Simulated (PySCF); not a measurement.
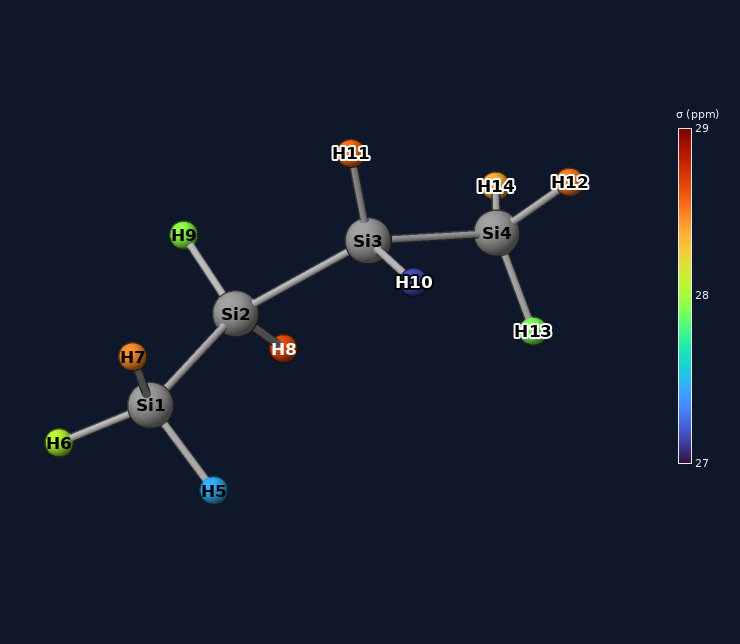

Atoms are coloured by their isotropic NMR shieldings (H only, the others grey). Geometry: a frame of a GFN2-xTB molecular-dynamics simulation, not a minimum. Level of theory: GIAO PBE0/pcSseg-1 NMR shielding, non-relativistic, gas phase (PySCF 2.14.0).

Give the isotropic NMR shieldings of the H atoms atom by atom.

```csv
atom,σ (ppm)
H5,27.46
H6,28.06
H7,28.46
H8,28.65
H9,27.95
H10,27.17
H11,28.55
H12,28.51
H13,27.91
H14,28.37
```

Timing: the PBE0/pcSseg-1 NMR shielding run behind this (14 atoms in its input) took 36 s on one thread (processor not recorded).
